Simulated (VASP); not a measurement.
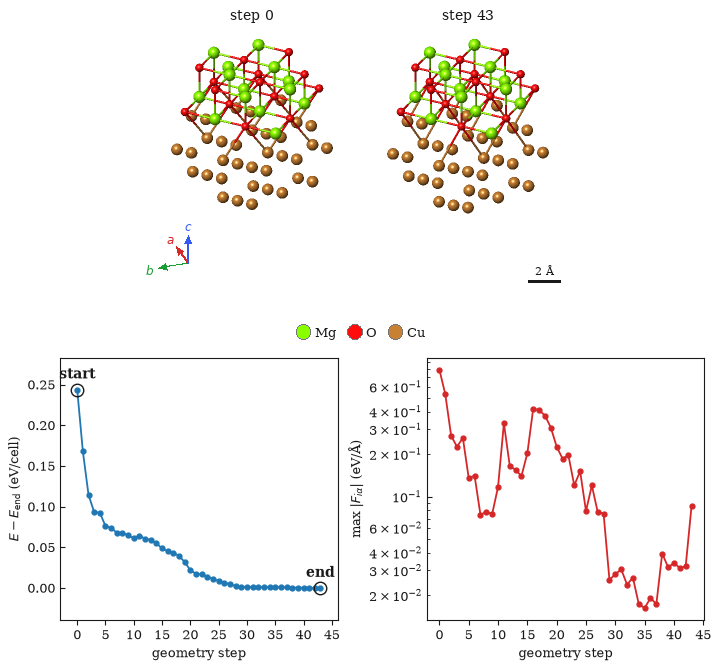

First and last geometry of a relaxation of a slab of composition MgCu₂O, with the history of the run. Style: ball-and-stick. Shown: the atoms within 5.8 Å of the atom that moves most (axes of the 2 × 2 repeat of the cell, outlined in the plane, without the vacuum (origin shifted)), from a free direction.

The run lets the atoms move in a fixed cell.

The calculation used VASP, Kohn-Sham DFT of a periodic cell, PBE, VASP PAW PBE potentials, recommended.

Input
```
  PREC = Accurate
  ENCUT = 520
  EDIFF = 1E-6
  ISMEAR = 1
  SIGMA = 0.2
  LREAL = False
  LASPH = True
  NELM = 80
  ALGO = Fast
  ISIF = 2
  LWAVE = False
  LCHARG = False
  GGA = PE
  IBRION = 2
  NSW = 60
  EDIFFG = -0.005
  KPAR = 8
```

Run as
```bash
cat potpaw_PBE.64/Mg/POTCAR potpaw_PBE.64/O/POTCAR potpaw_PBE.64/Cu/POTCAR > POTCAR
mpirun -np 8 vasp_std > vasp.out
```

Q: Read the history and describe the run.

A: The run was cut off at its time limit before the relaxation converged, so the last structure is only a point on the way. The largest moves, 0.40 Å, are those of Cu atoms. By element the largest moves are Cu 0.40 Å, O 0.01 Å, Mg 0.01 Å. The cell doesn't change. Near-neighbour distances that change, for instance: Cu–Mg 2.665 → 3.009 Å, Cu–O 2.665 → 3.006 Å, Cu–Cu 2.700 → 2.625 Å, Cu–Cu 2.519 → 2.473 Å. After 43 geometry steps the energy has fallen by 0.244 eV per cell of the calculation. The largest force component goes from 0.79 to 0.086 eV/Å.

| step | E − E(0), meV/atom | largest force component, eV/Å |
| --- | --- | --- |
| 0 | 0.00 | 0.7927 |
| 1 | -3.80 | 0.5324 |
| 2 | -6.47 | 0.2701 |
| 3 | -7.53 | 0.2256 |
| 4 | -7.57 | 0.2607 |
| 5 | -8.39 | 0.1354 |
| 6 | -8.51 | 0.1406 |
| 7 | -8.80 | 0.0745 |
| 8 | -8.81 | 0.0780 |
| 9 | -8.97 | 0.0754 |
| 10 | -9.15 | 0.1171 |
| 12 | -9.17 | 0.1651 |
| 13 | -9.25 | 0.1542 |
| 15 | -9.76 | 0.2029 |
| 17 | -10.02 | 0.4094 |
| 19 | -10.60 | 0.3087 |
| 20 | -11.11 | 0.2260 |
| 22 | -11.37 | 0.1963 |
| 24 | -11.64 | 0.1512 |
| 26 | -11.87 | 0.1199 |
| 27 | -11.97 | 0.0778 |
| 29 | -12.13 | 0.0258 |
| 31 | -12.13 | 0.0306 |
| 33 | -12.14 | 0.0267 |
| 34 | -12.15 | 0.0174 |
| 36 | -12.16 | 0.0192 |
| 38 | -12.17 | 0.0395 |
| 40 | -12.18 | 0.0338 |
| 41 | -12.19 | 0.0313 |
| 43 | -12.20 | 0.0856 |

The PBE relaxation behind this (20 atoms in its input) was stopped at its time limit after 3.2 h of wall time on 8 MPI ranks of Intel Xeon Platinum 8488C (Sapphire Rapids). The host was shared with other jobs.
